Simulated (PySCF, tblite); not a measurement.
# C₂H₆O₃S: bond homolysis, part 2 of 4

tblite 0.8.0 and PySCF 2.14.0. Atoms count from 0. The steps go on from the part before.

### 9 Single point (CH₃ radical): wB97X-D3(BJ)/def2-TZVP

Geometry: PBE0-D3(BJ)/def2-SVP.

Job settings and geometry (Å):

```
{"job": {"kind": "sp", "xc": "wB97X", "basis": "def2-TZVP", "d3": "d3bj", "grid": 2}, "charge": 0, "multiplicity": 2}
C      1.603984     0.056781    -0.810580
H      0.849074    -0.007362    -1.594811
H      1.705711     0.971125    -0.225258
H      2.256963    -0.793528    -0.611645
```

Output:

```text
coarse grid: 2952 points
cycle   1  E = -39.8748890418  dE = -2.283e-01  |g| = 6.767e-02  |ddm| = 8.119e-01
cycle   2  E = -39.8776430812  dE = -2.754e-03  |g| = 1.519e-02  |ddm| = 5.306e-02
cycle   3  E = -39.8778486145  dE = -2.055e-04  |g| = 6.593e-03  |ddm| = 1.755e-02
cycle   4  E = -39.8778785069  dE = -2.989e-05  |g| = 2.224e-03  |ddm| = 5.027e-03
cycle   5  E = -39.8778859765  dE = -7.470e-06  |g| = 5.356e-04  |ddm| = 3.703e-03
final grid: 27328 points
cycle   6  E = -39.8747709793  dE = -9.741e-06  |g| = 1.045e-03  |ddm| = 5.770e-03
cycle   7  E = -39.8747717179  dE = -7.386e-07  |g| = 5.686e-04  |ddm| = 1.092e-03
cycle   8  E = -39.8747719091  dE = -1.912e-07  |g| = 1.840e-04  |ddm| = 3.715e-04
cycle   9  E = -39.8747719675  dE = -5.841e-08  |g| = 4.364e-05  |ddm| = 3.410e-04
cycle  10  E = -39.8747719713  dE = -3.784e-09  |g| = 5.183e-06  |ddm| = 1.088e-04
converged SCF energy = -39.8747719713
```

Run time: 1.6 s. Hardware: 1 thread of Intel Xeon at 2.50GHz, shared host.

### 10 Single point (CH₃O₃S radical): wB97X-D3(BJ)/def2-TZVP

Geometry: PBE0-D3(BJ)/def2-SVP.

Job settings and geometry (Å):

```
{"job": {"kind": "sp", "xc": "wB97X", "basis": "def2-TZVP", "d3": "d3bj", "grid": 2}, "charge": 0, "multiplicity": 2}
C      0.206860    -0.672838     0.680315
S     -1.132043     0.428810     0.690904
O     -0.653379     1.725950     1.099832
O     -2.267809    -0.227467     1.310885
O     -1.475073     0.551897    -0.894272
H     -0.003786    -1.741837     0.737608
H      1.207280    -0.266482     0.525204
H     -2.249328    -0.007216    -1.064313
```

Output:

```text
coarse grid: 7832 points
cycle   1  E = -663.5897179643  dE =  1.435e+00  |g| = 8.661e-01  |ddm| = 1.808e+00
cycle   2  E = -663.4322010862  dE =  1.575e-01  |g| = 1.156e+00  |ddm| = 1.075e+00
cycle   3  E = -663.8725969285  dE = -4.404e-01  |g| = 6.796e-02  |ddm| = 6.004e-01
cycle   4  E = -663.8738852062  dE = -1.288e-03  |g| = 4.693e-02  |ddm| = 5.912e-02
cycle   5  E = -663.8746974748  dE = -8.123e-04  |g| = 8.835e-03  |ddm| = 2.815e-02
cycle   6  E = -663.8747681601  dE = -7.069e-05  |g| = 2.928e-03  |ddm| = 1.074e-02
cycle   7  E = -663.8747801392  dE = -1.198e-05  |g| = 1.759e-03  |ddm| = 4.985e-03
cycle   8  E = -663.8747824780  dE = -2.339e-06  |g| = 8.712e-04  |ddm| = 2.047e-03
final grid: 72696 points
cycle   9  E = -663.8839716339  dE = -3.240e-05  |g| = 3.765e-03  |ddm| = 1.253e-02
cycle  10  E = -663.8839717118  dE = -7.794e-08  |g| = 3.792e-03  |ddm| = 3.573e-03
cycle  11  E = -663.8839763022  dE = -4.590e-06  |g| = 5.490e-04  |ddm| = 1.944e-03
cycle  12  E = -663.8839764317  dE = -1.294e-07  |g| = 2.232e-04  |ddm| = 4.591e-04
cycle  13  E = -663.8839764693  dE = -3.766e-08  |g| = 1.051e-04  |ddm| = 2.375e-04
cycle  14  E = -663.8839764781  dE = -8.758e-09  |g| = 4.694e-05  |ddm| = 1.157e-04
converged SCF energy = -663.8839764781
```

Wall time 33 s (1 thread of Intel Xeon at 2.50GHz, shared host); peak memory 0.63 GiB.

### 11 Geometry optimisation with GFN2-xTB

This step treats C₂H₅O₃S radical, labelled `C[CH]S(=O)(=O)O` (the label fixes atoms and charge, not where charge and spin sit).

Job settings and geometry (Å):

```
{"job": {"kind": "relax", "xc": "GFN2-xTB", "basis": "xTB"}, "charge": 0, "multiplicity": 2}
C      1.423500    -0.050300    -0.613400
C      0.400100    -0.562000     0.378100
S     -0.989600     0.487500     0.604100
O     -0.549500     1.864700     0.784400
O     -1.962800    -0.144000     1.507700
O     -1.665500     0.433600    -0.902300
H      0.957400     0.025400    -1.619700
H      1.766000     0.966300    -0.314400
H      2.285000    -0.722500    -0.661600
H      0.819200    -0.635000     1.423400
H     -2.468700    -0.100900    -0.834100
```

Output:

```text
step      E/eV     max force
  0    -603.49388    2.657
  1    -603.68606    1.375
  2    -603.75158    0.806
  3    -603.77462    0.532
  4    -603.78529    0.327
  5    -603.79438    0.311
  6    -603.80747    0.351
  7    -603.81580    0.336
  8    -603.82429    0.314
  9    -603.83284    0.275
 10    -603.84065    0.274
 11    -603.84625    0.201
 12    -603.85052    0.206
 13    -603.85452    0.202
 14    -603.85853    0.216
 15    -603.86173    0.169
 16    -603.86398    0.117
 17    -603.86591    0.184
 18    -603.86770    0.191
 19    -603.86878    0.191
 20    -603.86916    0.089
 21    -603.86952    0.048
 22    -603.86971    0.038
 23    -603.86992    0.036
 24    -603.87014    0.040
 25    -603.87044    0.049
 26    -603.87088    0.069
 27    -603.87161    0.096
 28    -603.87271    0.110
 29    -603.87422    0.105
 30    -603.87575    0.108
 31    -603.87724    0.117
 32    -603.87900    0.145
 33    -603.88056    0.133
 34    -603.88169    0.095
 35    -603.88254    0.097
 36    -603.88338    0.096
 37    -603.88437    0.095
 38    -603.88564    0.072
 39    -603.88611    0.070
 40    -603.88667    0.075
 41    -603.88721    0.070
 42    -603.88787    0.084
 43    -603.88841    0.060
 44    -603.88881    0.045
 45    -603.88907    0.055
 46    -603.88934    0.060
 47    -603.88975    0.068
 48    -603.89066    0.094
 49    -603.89156    0.106
 50    -603.89259    0.088
 51    -603.89351    0.084
 52    -603.89407    0.105
 53    -603.89391    0.149
 54    -603.89477    0.077
 55    -603.89508    0.056
 56    -603.89577    0.045
 57    -603.89590    0.046
 58    -603.89606    0.034
 59    -603.89618    0.038
 60    -603.89627    0.025
 61    -603.89636    0.021
 62    -603.89642    0.022
 63    -603.89647    0.022
 64    -603.89653    0.025
 65    -603.89663    0.030
 66    -603.89677    0.034
 67    -603.89694    0.033
 68    -603.89710    0.032
 69    -603.89725    0.033
 70    -603.89742    0.038
 71    -603.89760    0.038
 72    -603.89777    0.043
 73    -603.89795    0.046
 74    -603.89821    0.053
 75    -603.89859    0.060
 76    -603.89899    0.063
 77    -603.89926    0.032
 78    -603.89937    0.091
 79    -603.89949    0.038
 80    -603.89960    0.038
 81    -603.89999    0.113
 82    -603.90031    0.041
 83    -603.90089    0.043
 84    -603.89826    0.532
 85    -603.90142    0.111
 86    -603.90169    0.041
 87    -603.90189    0.193
 88    -603.90220    0.038
 89    -603.90242    0.032
 90    -603.90286    0.145
 91    -603.90337    0.041
 92    -603.90366    0.048
 93    -603.90353    0.176
 94    -603.90412    0.058
 95    -603.90422    0.039
 96    -603.90441    0.056
 97    -603.90454    0.061
 98    -603.90497    0.062
 99    -603.90544    0.052
100    -603.90682    0.086
101    -603.90815    0.142
102    -603.90949    0.104
103    -603.90735    0.262
104    -603.91032    0.062
105    -603.91060    0.058
106    -603.91102    0.083
107    -603.91140    0.073
108    -603.91255    0.092
109    -603.91328    0.036
110    -603.91162    0.272
111    -603.91381    0.067
112    -603.91410    0.031
113    -603.91444    0.069
114    -603.91467    0.036
115    -603.91497    0.032
116    -603.91524    0.030
117    -603.91541    0.053
118    -603.91555    0.063
119    -603.91554    0.071
120    -603.91584    0.033
121    -603.91591    0.064
122    -603.91604    0.026
123    -603.91620    0.040
124    -603.91641    0.061
125    -603.91657    0.075
126    -603.91670    0.070
127    -603.91698    0.041
128    -603.91714    0.044
129    -603.91728    0.031
130    -603.91737    0.023
131    -603.91746    0.052
132    -603.91734    0.079
133    -603.91755    0.043
134    -603.91759    0.044
135    -603.91774    0.032
136    -603.91779    0.029
137    -603.91789    0.035
138    -603.91793    0.029
139    -603.91794    0.030
140    -603.91796    0.027
141    -603.91798    0.020
142    -603.91799    0.012
143    -603.91801    0.015
144    -603.91803    0.014
145    -603.91805    0.009
```

Along the way: (not every step is listed)

```
step  energy from step 0 (eV)  largest force (eV/Å)
   0                   0.0000                2.6566
   1                  -0.1922                1.3755
   2                  -0.2577                0.8063
   3                  -0.2807                0.5317
   4                  -0.2914                0.3269
   5                  -0.3005                0.3106
   6                  -0.3136                0.3505
   7                  -0.3219                0.3362
   8                  -0.3304                0.3142
  21                  -0.3756                0.0478
  34                  -0.3878                0.0954
  47                  -0.3959                0.0681
  60                  -0.4024                0.0255
  73                  -0.4041                0.0457
  86                  -0.4078                0.0406
  99                  -0.4116                0.0520
 112                  -0.4202                0.0312
 125                  -0.4227                0.0754
 138                  -0.4240                0.0287
 140                  -0.4241                0.0271
 141                  -0.4241                0.0201
 142                  -0.4241                0.0124
 143                  -0.4241                0.0146
 144                  -0.4242                0.0139
 145                  -0.4242                0.0091
```

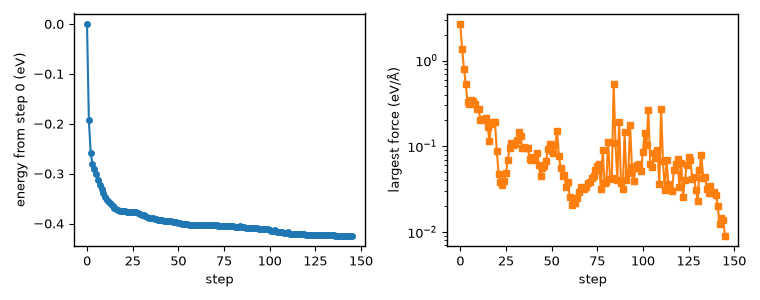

Energy and force, step by step.

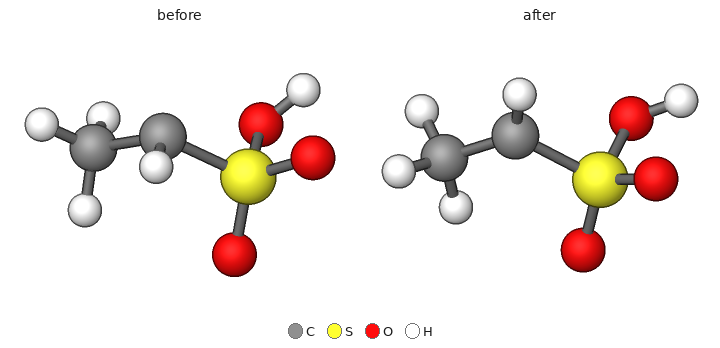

The geometry before (left) and after (right).

Close pairs (by a distance rule), those that changed most:

```csv
bond,before (Å),after (Å),change (Å)
C0–C1,1.514,1.455,-0.059
C1–H9,1.129,1.071,-0.058
S2–O4,1.471,1.433,-0.037
S2–O3,1.457,1.427,-0.030
C0–H7,1.114,1.088,-0.026
S2–O5,1.652,1.629,-0.023
C0–H6,1.112,1.097,-0.015
C1–S2,1.756,1.743,-0.013
```

The next job starts from the end point, and lists it.

### 12 Harmonic vibrations with GFN2-xTB

Job settings and geometry (Å):

```
{"job": {"kind": "ir", "xc": "GFN2-xTB", "basis": "xTB"}, "charge": 0, "multiplicity": 2}
C      1.541314     0.069505    -0.509909
C      0.402588    -0.485824     0.206281
S     -0.940774     0.568102     0.555176
O     -0.515259     1.928830     0.489995
O     -1.662553     0.104823     1.703736
O     -1.905940     0.276793    -0.723780
H      1.613780    -0.340506    -1.524675
H      1.414211     1.147665    -0.577072
H      2.489013    -0.170163    -0.019327
H      0.330608    -1.495044     0.557163
H     -2.751689    -0.041409    -0.405383
```

Output:

```text
mode    cm-1     km/mol
  1      50.5      1.76
  2      96.6      6.37
  3     151.6     89.40
  4     212.8     11.16
  5     237.0     13.66
  6     339.0     10.25
  7     389.9      5.65
  8     415.7     33.98
  9     450.5    116.31
 10     490.0    145.73
 11     691.5    178.90
 12     741.6    332.97
 13     866.7    155.60
 14     945.9      1.54
 15     949.5      2.43
 16    1114.2    337.49
 17    1144.6     15.55
 18    1253.6      6.00
 19    1278.7    507.02
 20    1369.2     33.16
 21    1414.1     17.43
 22    1432.3     12.61
 23    2895.4      1.29
 24    2952.7      3.15
 25    3045.7      0.53
 26    3155.8      4.74
 27    3609.0     68.01
ZPE 189.574  H(298)-E 213.143  G(298)-E 104.274 kJ/mol  S 365.15 J/(mol K)
```

Which atoms move in the most intense modes:

| cm⁻¹ | km/mol | atoms |
| --- | --- | --- |
| 152 | 89.4 | H10 73 %, O5 12 % |
| 450 | 116.3 | O4 28 %, O5 19 %, O3 18 %, S2 15 % |
| 490 | 145.7 | O3 30 %, S2 21 %, C1 19 %, O4 17 % |
| 692 | 178.9 | O5 43 %, S2 23 %, C1 13 % |
| 742 | 333.0 | S2 41 %, C1 26 %, O5 12 % |
| 867 | 155.6 | H10 78 %, O5 17 % |
| 1114 | 337.5 | O4 38 %, O3 29 %, S2 22 % |
| 1279 | 507.0 | S2 44 %, O3 30 %, O4 24 % |

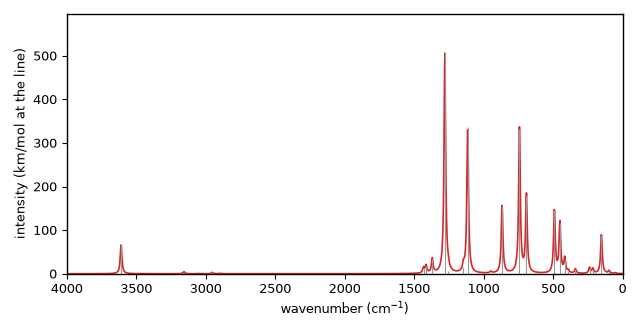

The infrared spectrum from these modes, unscaled. Lines are broadened to a width of 14 cm⁻¹ (Lorentzian).

### 13 Geometry optimisation at PBE0-D3(BJ)/def2-SVP

This step treats C₂H₅O₃S radical, labelled `C[CH]S(=O)(=O)O` (the label fixes atoms and charge, not where charge and spin sit).

The job, as its differences from that of step 12:

```diff
@@ -1,2 +1,2 @@
-{"job": {"kind": "ir", "xc": "GFN2-xTB", "basis": "xTB"}, "charge": 0, "multiplicity": 2}
+{"job": {"xc": "PBE0", "basis": "def2-SVP", "d3": "d3bj", "grid": 1, "kind": "geom"}, "charge": 0, "multiplicity": 2}
 C      1.541314     0.069505    -0.509909
```

Output:

```text
step   0  E = -702.13998645  max force = 0.024727
step   1  E = -702.14328533  max force = 0.006319
step   2  E = -702.14355738  max force = 0.001704
step   3  E = -702.14368792  max force = 0.001971
step   4  E = -702.14386345  max force = 0.002403
step   5  E = -702.14392324  max force = 0.001093
step   6  E = -702.14396827  max force = 0.000449
step   7  E = -702.14399844  max force = 0.000673
step   8  E = -702.14404327  max force = 0.001063
step   9  E = -702.14404994  max force = 0.000293
optimisation converged
```

Wall time 2.8 min (1 thread of Intel Xeon at 2.50GHz, shared host).

The steps of the relaxation:

```
step  energy from step 0 (eV)  largest force component (eV/Å)
   0                   0.0000                          1.2715
   1                  -0.0898                          0.3249
   2                  -0.0972                          0.0876
   3                  -0.1007                          0.1014
   4                  -0.1055                          0.1236
   5                  -0.1071                          0.0562
   6                  -0.1084                          0.0231
   7                  -0.1092                          0.0346
   8                  -0.1104                          0.0547
   9                  -0.1106                          0.0151
```

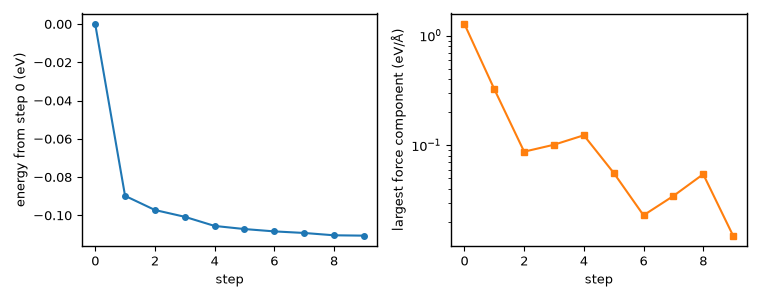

Energy and force, step by step.

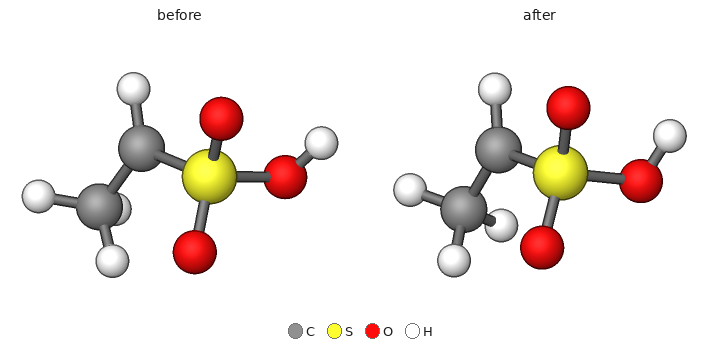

Before and after, at one scale.

Close pairs (by a distance rule), those that changed most:

| bond | before (Å) | after (Å) | change (Å) |
| --- | --- | --- | --- |
| C1–H9 | 1.071 | 1.094 | +0.023 |
| S2–O4 | 1.433 | 1.452 | +0.019 |
| C0–C1 | 1.455 | 1.474 | +0.019 |
| S2–O3 | 1.427 | 1.446 | +0.018 |
| C0–H7 | 1.088 | 1.100 | +0.013 |
| O5–H10 | 0.958 | 0.970 | +0.012 |
| C0–H6 | 1.097 | 1.108 | +0.011 |
| C0–H8 | 1.094 | 1.100 | +0.006 |

The end geometry stands in the next job.

```csv
at the end point,value
point group (found at 0.08 Å tolerance),C1
"rotational constants (GHz, main isotopes)","4.684, 2.424, 2.393"
dipole moment (D),3.99
⟨S²⟩,0.755
```

### 14 Single point (C2H5O3S radical, C[CH]S(=O)(=O)O): wB97X-D3(BJ)/def2-TZVP

Geometry: PBE0-D3(BJ)/def2-SVP.

Job settings and geometry (Å):

```
{"job": {"kind": "sp", "xc": "wB97X", "basis": "def2-TZVP", "d3": "d3bj", "grid": 2}, "charge": 0, "multiplicity": 2}
C      1.479067     0.076814    -0.682892
C      0.420716    -0.451480     0.196614
S     -0.884984     0.567637     0.725037
O     -0.420610     1.936532     0.740578
O     -1.539645    -0.057851     1.860648
O     -1.935697     0.466039    -0.518956
H      1.178289     0.014429    -1.747042
H      1.669187     1.137402    -0.460460
H      2.409244    -0.498843    -0.569907
H      0.298945    -1.508033     0.450971
H     -2.653367    -0.120432    -0.232975
```

Output:

```text
coarse grid: 10160 points
cycle   1  E = -702.9555231616  dE =  1.601e+00  |g| = 8.659e-01  |ddm| = 2.012e+00
cycle   2  E = -702.8040410605  dE =  1.515e-01  |g| = 1.148e+00  |ddm| = 1.149e+00
cycle   3  E = -703.2379513808  dE = -4.339e-01  |g| = 7.154e-02  |ddm| = 6.420e-01
cycle   4  E = -703.2395606074  dE = -1.609e-03  |g| = 4.762e-02  |ddm| = 6.937e-02
cycle   5  E = -703.2404444630  dE = -8.839e-04  |g| = 1.015e-02  |ddm| = 3.198e-02
cycle   6  E = -703.2405411471  dE = -9.668e-05  |g| = 3.642e-03  |ddm| = 1.333e-02
cycle   7  E = -703.2405602973  dE = -1.915e-05  |g| = 1.619e-03  |ddm| = 6.695e-03
cycle   8  E = -703.2405634461  dE = -3.149e-06  |g| = 9.795e-04  |ddm| = 2.972e-03
final grid: 94648 points
cycle   9  E = -703.2463359850  dE = -4.257e-05  |g| = 3.952e-03  |ddm| = 1.746e-02
cycle  10  E = -703.2463359989  dE = -1.389e-08  |g| = 4.007e-03  |ddm| = 4.208e-03
cycle  11  E = -703.2463411386  dE = -5.140e-06  |g| = 5.787e-04  |ddm| = 2.232e-03
cycle  12  E = -703.2463412751  dE = -1.365e-07  |g| = 2.366e-04  |ddm| = 5.210e-04
cycle  13  E = -703.2463413126  dE = -3.750e-08  |g| = 9.999e-05  |ddm| = 2.537e-04
cycle  14  E = -703.2463413207  dE = -8.152e-09  |g| = 4.736e-05  |ddm| = 1.256e-04
converged SCF energy = -703.2463413207
```

Wall time 55 s (1 thread of Intel Xeon at 2.50GHz, shared host); peak memory 0.75 GiB.

### 15 Geometry optimisation with GFN2-xTB

This step treats C₂H₅O₃S radical, labelled `CCS([O])(=O)=O` (the label fixes atoms and charge, not where charge and spin sit).

Job settings and geometry (Å):

```
{"job": {"kind": "relax", "xc": "GFN2-xTB", "basis": "xTB"}, "charge": 0, "multiplicity": 2}
C      1.423500    -0.050300    -0.613400
C      0.400100    -0.562000     0.378100
S     -0.989600     0.487500     0.604100
O     -0.549500     1.864700     0.784400
O     -1.962800    -0.144000     1.507700
O     -1.665500     0.433600    -0.902300
H      0.957400     0.025400    -1.619700
H      1.766000     0.966300    -0.314400
H      2.285000    -0.722500    -0.661600
H     -0.007600    -1.561100     0.148600
H      0.821600    -0.636200     1.411200
```

Output:

```text
step      E/eV     max force
  0    -602.99903    5.133
  1    -603.62748    4.064
  2    -602.53174   20.490
  3    -603.92423    3.038
  4    -604.01215    1.711
  5    -604.05476    0.636
  6    -604.06094    0.322
  7    -604.07014    0.324
  8    -604.07761    0.358
  9    -604.08219    0.299
 10    -604.08670    0.183
 11    -604.09034    0.173
 12    -604.09257    0.121
 13    -604.09369    0.097
 14    -604.09453    0.086
 15    -604.09547    0.133
 16    -604.09652    0.135
 17    -604.09766    0.098
 18    -604.09869    0.081
 19    -604.09943    0.072
 20    -604.09995    0.064
 21    -604.10047    0.059
 22    -604.10108    0.066
 23    -604.10164    0.062
 24    -604.10197    0.046
 25    -604.10217    0.046
 26    -604.10233    0.037
 27    -604.10249    0.046
 28    -604.10263    0.034
 29    -604.10273    0.027
 30    -604.10280    0.024
 31    -604.10286    0.018
 32    -604.10289    0.015
 33    -604.10291    0.009
```

Step by step: (not every step is listed) (the energy doesn't fall at every step)

```csv
step,energy from step 0 (eV),largest force (eV/Å)
0,0.0000,5.1332
1,-0.6285,4.0645
2,0.4673,20.4903
3,-0.9252,3.0380
4,-1.0131,1.7108
5,-1.0557,0.6359
6,-1.0619,0.3225
7,-1.0711,0.3244
8,-1.0786,0.3582
10,-1.0877,0.1827
12,-1.0935,0.1210
14,-1.0955,0.0857
16,-1.0975,0.1348
18,-1.0997,0.0814
20,-1.1009,0.0636
22,-1.1021,0.0659
24,-1.1029,0.0458
26,-1.1033,0.0372
28,-1.1036,0.0335
29,-1.1037,0.0269
30,-1.1038,0.0240
31,-1.1038,0.0184
32,-1.1039,0.0146
33,-1.1039,0.0090
```

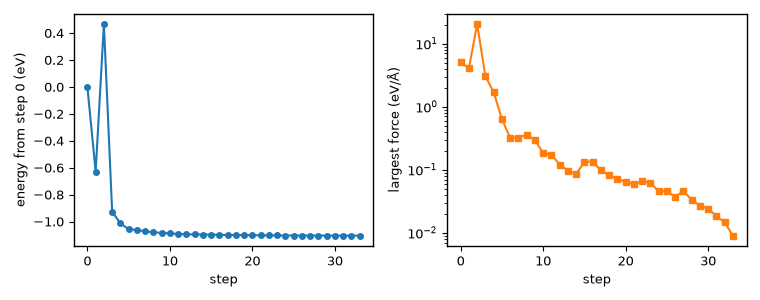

Energy and force, step by step.

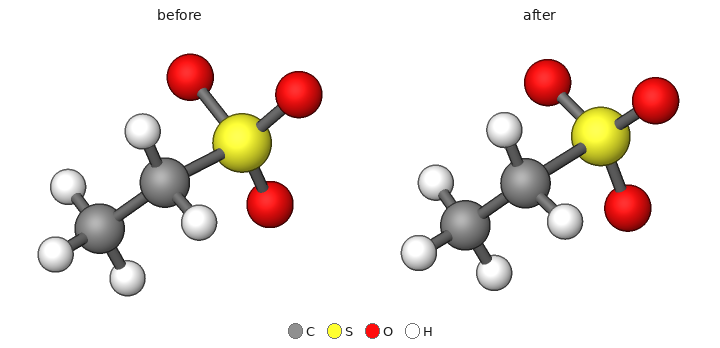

Before and after, at one scale.

Distances of close pairs at the start and the end, largest changes first:

```
  bond  before (Å)  after (Å)  change (Å)
 S2–O5       1.652      1.436      -0.216
 C1–S2       1.756      1.933      +0.177
C1–H10       1.118      1.083      -0.035
 C0–C1       1.514      1.482      -0.032
 S2–O4       1.471      1.440      -0.030
 C0–H7       1.114      1.088      -0.026
 C0–H6       1.112      1.088      -0.024
 S2–O3       1.457      1.436      -0.021
```

The next job starts from the end point, and lists it.

### 16 Vibrational analysis with GFN2-xTB

Job settings and geometry (Å):

```
{"job": {"kind": "ir", "xc": "GFN2-xTB", "basis": "xTB"}, "charge": 0, "multiplicity": 2}
C      1.354116    -0.034214    -0.587952
C      0.449535    -0.637897     0.418514
S     -1.074129     0.550847     0.447891
O     -0.434418     1.784759     0.808794
O     -1.826438    -0.125279     1.473256
O     -1.533740     0.410548    -0.905574
H      0.864874     0.025638    -1.557739
H      1.663082     0.961922    -0.279388
H      2.248034    -0.657750    -0.691950
H     -0.012049    -1.579587     0.147735
H      0.779997    -0.597656     1.449087
```

Output:

```text
mode    cm-1     km/mol
  1      95.2      0.39
  2     164.9      0.04
  3     192.1      0.41
  4     233.8      0.33
  5     253.5      4.83
  6     448.8    151.63
  7     468.8     70.53
  8     473.1     81.23
  9     534.3     99.23
 10     703.6      0.30
 11     856.5     10.68
 12     909.5     30.03
 13     979.2      3.08
 14    1078.8     61.34
 15    1110.7      9.69
 16    1174.9     10.77
 17    1183.1    275.77
 18    1200.5    288.55
 19    1355.3     43.68
 20    1395.0     18.73
 21    1399.4     25.56
 22    1457.9     14.00
 23    2946.7      3.59
 24    3035.0      9.41
 25    3044.5      0.52
 26    3047.7      1.22
 27    3064.8      1.17
ZPE 196.234  H(298)-E 217.399  G(298)-E 113.364 kJ/mol  S 348.93 J/(mol K)
```

Which atoms move in the most intense modes:

```csv
cm⁻¹,km/mol,atoms
449,151.6,"C1 29 %, O5 19 %, O3 19 %, S2 13 %"
469,70.5,"O4 45 %, O5 20 %, O3 18 %, S2 16 %"
473,81.2,"O3 34 %, O5 32 %, S2 19 %, O4 13 %"
534,99.2,"S2 49 %, C1 35 %"
1079,61.3,"C1 27 %, H10 19 %, H9 19 %, H8 16 %"
1183,275.8,"S2 39 %, O4 35 %, O5 11 %"
1200,288.6,"S2 39 %, O3 28 %, O5 26 %"
1355,43.7,"H8 27 %, H6 20 %, H7 20 %, C0 11 %"
```

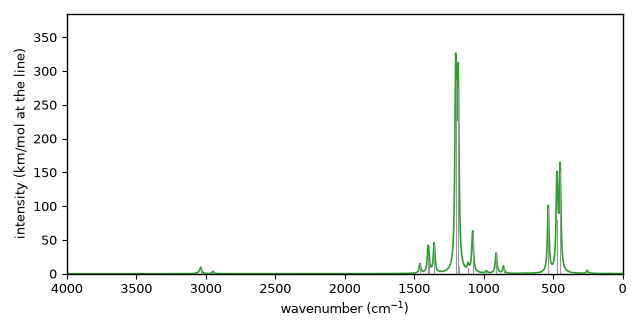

The infrared spectrum from these modes, unscaled. Lines are broadened to a width of 14 cm⁻¹ (Lorentzian).

(Continued in part 3 of 4.)
